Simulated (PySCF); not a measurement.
**C₄H₉Cl₃Si (SMILES CCCC[Si](Cl)(Cl)Cl): density, localisation and related maps**

Input

```
{"job": {"kind": "nmr", "xc": "PBE0", "basis": "pcSseg-1"}, "charge": 0, "multiplicity": 1}
Si     1.254052     1.805029     1.399892
Cl     1.203953     1.979913     3.445272
Cl     3.216283     1.817261     0.791920
Cl     0.329780     3.448505     0.582771
C      0.410490     0.249742     0.851132
C      0.372898     0.071957    -0.666722
C     -0.288606    -1.224967    -1.125635
C     -1.757996    -1.348475    -0.753677
H      0.938055    -0.590582     1.336918
H     -0.604086     0.273967     1.284562
H     -0.152813     0.931445    -1.118467
H      1.403475     0.108424    -1.057574
H     -0.182983    -1.293998    -2.221306
H      0.274206    -2.082158    -0.715112
H     -2.195146    -2.272744    -1.160126
H     -1.908478    -1.372008     0.337017
H     -2.341645    -0.501893    -1.150596
```

Launched as:

```sh
OMP_NUM_THREADS=1 python probes_run.py task.json out
```

Geometry: PBE0-D3(BJ)/def2-SVP.

Level of theory: PBE0/pcSseg-1, SCF density, gas phase, non-relativistic (PySCF).

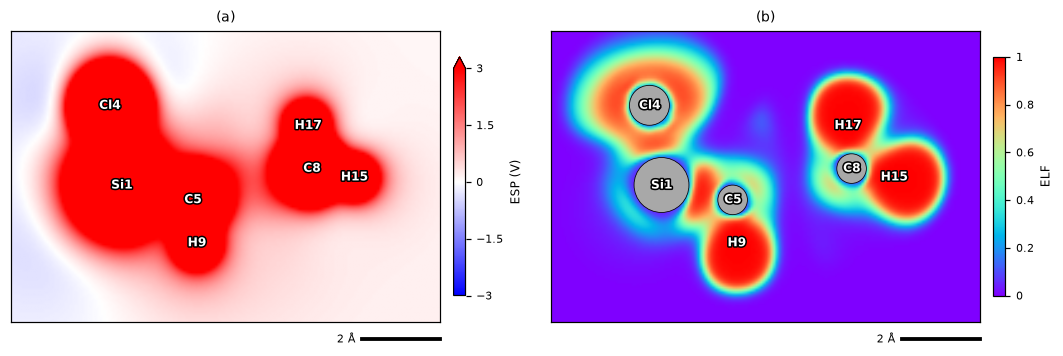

Figure 1. (a) electrostatic potential; (b) electron localisation function on the plane of atoms Si1, C5 and H9. Grey discs cover the atomic cores in the ELF map.

### Read the bonding off the picture.

The plane passes through Si, Cl, C and H nuclei. C–Si (1.85 Å): the ELF peaks at about 0.95 between the atoms, as expected for localised, covalent bonding. Si–Cl (2.05 Å): the ELF peaks at about 0.90 between the atoms: a polar covalent bond. C–H (1.10 Å): the ELF climbs to about 1 towards the hydrogen, as it does in any bond to H; an ordinary covalent bond to hydrogen. The ELF also peaks beside Cl4, away from the bonds: lone-pair regions. In this plane, outside the dense part of the molecule, the potential is most negative (−0.4 V) near Cl4.

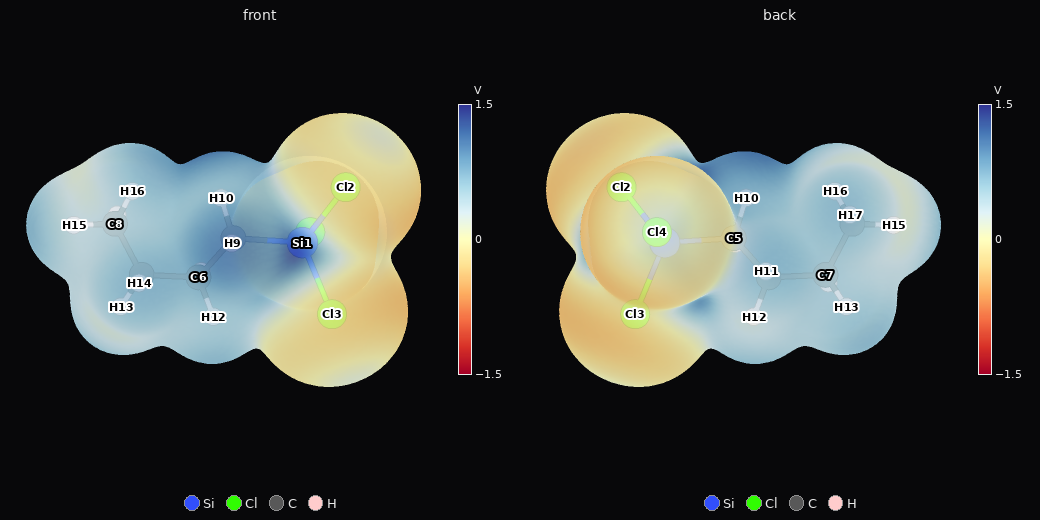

Figure 2. The molecular electrostatic potential painted on the density surface at 0.002 e/bohr³, seen from the front and from behind; the colour scale runs from red (negative) to blue (positive).

### Where is the surface potential most negative and most positive?

The most negative region (about −0.4 V) lies over Cl2, Cl3 and Cl4, the most positive (about +1.2 V) over Si1. Cl2 shows a σ-hole: about +0.2 V at the tip opposite its bond, against about −0.2 V on its flanks.

The PBE0/pcSseg-1 NMR shielding run behind this (17 atoms in its input) took 45 s (wall time) on one thread of Arm Neoverse V2, with a peak memory of 1.2 GiB. The host was shared with other jobs, which can slow a run.
